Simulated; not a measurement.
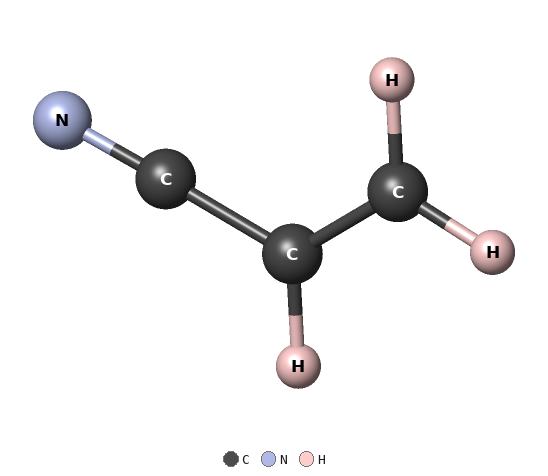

The computed structure is the end point of a PBE0-D4/def2-TZVP optimisation. No frequency run is at hand to confirm it as a minimum. Properties computed with RKS PBE0-D4/def2-TZVP.

### What is the dispersion correction?

−8.3 kJ/mol.

### What is the dipole moment?

4.02 D.

Cost: the PBE0-D4/def2-TZVP relaxation behind this (7 atoms in its input) took 9.5 s of wall time on 2 threads of AMD EPYC 7R13. The host was shared, so the time is rough. The program was a development build.
